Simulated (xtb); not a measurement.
## Frequency calculation, with input and output: C$_{2}$H$_{11}$PSi$_{2}$ (part 1 of 2)

C$_{2}$H$_{11}$PSi$_{2}$, SMILES CC[SiH2][SiH2]P, computed with GFN2-xTB (xtb 6.7.1).

The geometry was optimised with GFN2-xTB.

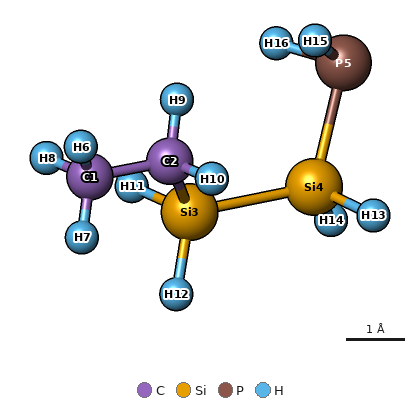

The structure as given in the input (ball-and-stick view, seen at a tilt; atoms are numbered from 1 in the order of the input).

Input file (mol.coord)
```
$coord
      4.913495793901      0.580391584656      0.179486187317  c
      2.086238744326      1.125917722313      0.120980266499  c
      0.136324842631     -1.594777671094     -1.229040076934  si
     -4.125631178022     -0.499908149009     -1.325321622984  si
     -5.802479654708      0.630280354346      2.402049774273  p
      5.956152183163      2.172372461086      0.962891049542  h
      5.618155768512      0.220720011356     -1.717061848619  h
      5.308524142992     -1.075480932047      1.330764034223  h
      1.448947506057      1.552674573038      2.038390878850  h
      1.756764994497      2.834740365029     -0.989366112548  h
      0.637914847890     -3.836597567260      0.342720729962  h
      1.114182523079     -2.185884002877     -3.760177042780  h
     -4.709613242315      1.654568605677     -2.979304413562  h
     -5.746468172375     -2.584975263137     -2.178230612072  h
     -3.900167954093      2.306316248800      3.032821457412  h
     -4.692360042797     -1.300377238139      3.768397351422  h
$end
```

File detailed.inp
```
$hess
   sccacc=100
$end
```

Run as:
```bash
xtb mol.coord --hess -I detailed.inp --gfn 2 | tee mol.out
```

What the program printed
```
* xtb version 6.7.1
   ID    Z sym.   atoms
    1    6 c      1, 2
    2   14 si     3, 4
    3   15 p      5
    4    1 h      6-16

           -------------------------------------------------
          |                Calculation Setup                |
           -------------------------------------------------

          program call               : xtb mol.coord --hess -I detailed.inp --gfn 2
          coordinate file            : mol.coord
          omp threads                :                     1

           -------------------------------------------------
          |                 G F N 2 - x T B                 |
           -------------------------------------------------

      * Hamiltonian:
        H0-scaling (s, p, d)           1.850000    2.230000    2.230000
        zeta-weighting                 0.500000
      * Dispersion:
        s8                             2.700000
        a1                             0.520000
        a2                             5.000000
        s9                             5.000000
      * Repulsion:
        kExp                           1.500000    1.000000
        rExp                           1.000000
      * Coulomb:
        alpha                          2.000000
        third order                    shell-resolved
        anisotropic                    true
        a3                             3.000000
        a5                             4.000000
        cn-shift                       1.200000
        cn-exp                         4.000000
        max-rad                        5.000000

          ...................................................
          :                      SETUP                      :
          :.................................................:
          :  # basis functions                  49          :
          :  # atomic orbitals                  46          :
          :  # shells                           24          :
          :  # electrons                        32          :
          :  max. iterations                   250          :
          :  Hamiltonian                  GFN2-xTB          :
          :  restarted?                      false          :
          :  GBSA solvation                  false          :
          :  PC potential                    false          :
          :  electronic temp.          300.0000000     K    :
          :  accuracy                    1.0000000          :
          :  -> integral cutoff          0.2500000E+02      :
          :  -> integral neglect         0.1000000E-07      :
          :  -> SCF convergence          0.1000000E-05 Eh   :
          :  -> wf. convergence          0.1000000E-03 e    :
          :  Broyden damping             0.4000000          :
          :  net charge                          0          :
          :  unpaired electrons                  0          :
          ...................................................

 iter      E             dE          RMSdq      gap      omega  full diag
   1    -15.8836062 -0.158836E+02  0.651E+00    3.43       0.0  T
   2    -16.0177260 -0.134120E+00  0.251E+00    3.90       1.0  T
   3    -16.0205102 -0.278419E-02  0.186E+00    4.04       1.0  T
   4    -16.0216645 -0.115431E-02  0.696E-01    4.03       1.0  T
   5    -16.0218150 -0.150512E-03  0.523E-01    4.05       1.0  T
   6    -16.0219271 -0.112106E-03  0.163E-01    4.03       1.0  T
   7    -16.0219379 -0.107844E-04  0.686E-02    4.03       1.0  T
   8    -16.0219405 -0.258327E-05  0.492E-02    4.03       1.0  T
   9    -16.0219432 -0.272652E-05  0.222E-02    4.03       1.1  T
  10    -16.0219435 -0.297074E-06  0.120E-02    4.03       2.1  T
  11    -16.0219436 -0.958523E-07  0.523E-03    4.03       4.8  T
  12    -16.0219436 -0.144244E-07  0.214E-03    4.03      11.7  T
  13    -16.0219437 -0.342724E-08  0.492E-04    4.03      50.8  T
  14    -16.0219437  0.157790E-09  0.353E-04    4.03      70.7  T

   *** convergence criteria satisfied after 14 iterations ***

         #    Occupation            Energy/Eh            Energy/eV
      -------------------------------------------------------------
         1        2.0000           -0.7736991             -21.0534
       ...           ...                  ...                  ...
        10        2.0000           -0.4452886             -12.1169
        11        2.0000           -0.4363238             -11.8730
        12        2.0000           -0.4342160             -11.8156
        13        2.0000           -0.4324689             -11.7681
        14        2.0000           -0.4098346             -11.1522
        15        2.0000           -0.3923872             -10.6774
        16        2.0000           -0.3676273             -10.0036 (HOMO)
        17                         -0.2195266              -5.9736 (LUMO)
        18                         -0.2165453              -5.8925
        19                         -0.2003611              -5.4521
        20                         -0.1965399              -5.3481
        21                         -0.1662008              -4.5226
       ...                                ...                  ...
        46                          1.0723016              29.1788
      -------------------------------------------------------------
                  HL-Gap            0.1481008 Eh            4.0300 eV
             Fermi-level           -0.2935769 Eh           -7.9886 eV

 SCC (total)                   0 d,  0 h,  0 min,  0.036 sec
 SCC setup                      ...        0 min,  0.000 sec (  0.576%)
 Dispersion                     ...        0 min,  0.000 sec (  0.489%)
 classical contributions        ...        0 min,  0.000 sec (  0.169%)
 integral evaluation            ...        0 min,  0.005 sec ( 15.274%)
 iterations                     ...        0 min,  0.020 sec ( 56.373%)
 molecular gradient             ...        0 min,  0.009 sec ( 26.329%)
 printout                       ...        0 min,  0.000 sec (  0.698%)

         :::::::::::::::::::::::::::::::::::::::::::::::::::::
         ::                     SUMMARY                     ::
         :::::::::::::::::::::::::::::::::::::::::::::::::::::
         :: total energy             -15.843732299584 Eh    ::
         :: gradient norm              0.000062634289 Eh/a0 ::
         :: HOMO-LUMO gap              4.030026987301 eV    ::
         ::.................................................::
         :: SCC energy               -16.021905018379 Eh    ::
         :: -> isotropic ES            0.025515331818 Eh    ::
         :: -> anisotropic ES          0.000181707869 Eh    ::
         :: -> anisotropic XC          0.006950034202 Eh    ::
         :: -> dispersion             -0.011309350365 Eh    ::
         :: repulsion energy           0.178172718795 Eh    ::
         :: add. restraining           0.000000000000 Eh    ::
         :: total charge              -0.000000000000 e     ::
         :::::::::::::::::::::::::::::::::::::::::::::::::::::

           -------------------------------------------------
          |                Numerical Hessian                |
           -------------------------------------------------
step length          :   0.00500
SCC accuracy         : 100.00000
Hessian scale factor :   1.00000
frozen atoms in %    :   0.00000    0
RMS gradient         :   0.00006
estimated CPU  time      0.03 min

writing file <hessian>.

 projected vibrational frequencies (cm⁻¹)
eigval :       -0.00    -0.00    -0.00     0.00     0.00     0.00
eigval :       11.98    50.49    80.03   106.99   132.22   220.11
eigval :      263.05   342.64   400.27   424.82   500.08   535.81
eigval :      554.91   605.47   666.71   695.55   723.48   730.49
eigval :      739.65   786.09   809.76   980.44  1019.70  1075.35
eigval :     1152.47  1244.11  1290.07  1420.50  1483.11  1509.03
eigval :     1510.31  2178.13  2197.87  2206.50  2213.23  2302.34
eigval :     2391.71  2950.88  2963.90  3011.58  3030.45  3034.41
           -------------------------------------------------
          |                Property Printout                |
           -------------------------------------------------

    * Orbital Energies and Occupations

         #    Occupation            Energy/Eh            Energy/eV
      -------------------------------------------------------------
         1        2.0000           -0.7736970             -21.0534
       ...           ...                  ...                  ...
         4        2.0000           -0.5998624             -16.3231
         5        2.0000           -0.5589472             -15.2097
         6        2.0000           -0.5028871             -13.6843
         7        2.0000           -0.4851861             -13.2026
         8        2.0000           -0.4659180             -12.6783
         9        2.0000           -0.4628641             -12.5952
        10        2.0000           -0.4452881             -12.1169
        11        2.0000           -0.4363230             -11.8730
        12        2.0000           -0.4342153             -11.8156
        13        2.0000           -0.4324687             -11.7681
        14        2.0000           -0.4098338             -11.1521
        15        2.0000           -0.3923864             -10.6774
        16        2.0000           -0.3676265             -10.0036 (HOMO)
        17                         -0.2195252              -5.9736 (LUMO)
        18                         -0.2165434              -5.8924
        19                         -0.2003603              -5.4521
        20                         -0.1965386              -5.3481
        21                         -0.1661995              -4.5225
        22                         -0.1570809              -4.2744
        23                         -0.1464909              -3.9862
        24                         -0.1299029              -3.5348
        25                         -0.0900412              -2.4501
        26                         -0.0870644              -2.3691
        27                         -0.0325054              -0.8845
       ...                                ...                  ...
        46                          1.0723021              29.1788
      -------------------------------------------------------------
                  HL-Gap            0.1481013 Eh            4.0300 eV
             Fermi-level           -0.2935758 Eh           -7.9886 eV

     #   Z          covCN         q      C6AA      α(0)
     1   6 c        3.763    -0.099    22.431     6.751
     2   6 c        3.697    -0.149    23.557     6.943
     3  14 si       3.656     0.388   100.280    19.196
     4  14 si       3.698     0.385   100.056    19.158
     5  15 p        2.882    -0.312   175.031    23.773
     6   1 h        0.925     0.033     2.544     2.494
     7   1 h        0.925     0.026     2.638     2.540
     8   1 h        0.925     0.027     2.632     2.537
     9   1 h        0.924     0.017     2.785     2.610
    10   1 h        0.924     0.018     2.767     2.601
    11   1 h        0.916    -0.086     5.085     3.527
    12   1 h        0.917    -0.093     5.331     3.611
    13   1 h        0.916    -0.090     5.239     3.580
    14   1 h        0.917    -0.101     5.605     3.703
    15   1 h        0.977     0.018     2.755     2.594
    16   1 h        0.977     0.018     2.752     2.592

 Mol. C6AA /au·bohr⁶  :       3989.278732
 Mol. C8AA /au·bohr⁸  :     151339.203707
 Mol. α(0) /au        :        108.210970

Wiberg/Mayer (AO) data.
largest (>0.10) Wiberg bond orders for each atom

 ---------------------------------------------------------------------------
     #   Z sym  total        # sym  WBO       # sym  WBO       # sym  WBO
```

Timing: the xtb run behind this (16 atoms in its input) needed 2.4 s on one thread of Intel Xeon at 2.5 GHz (Skylake/Cascade Lake). The host was shared, so the time is rough.
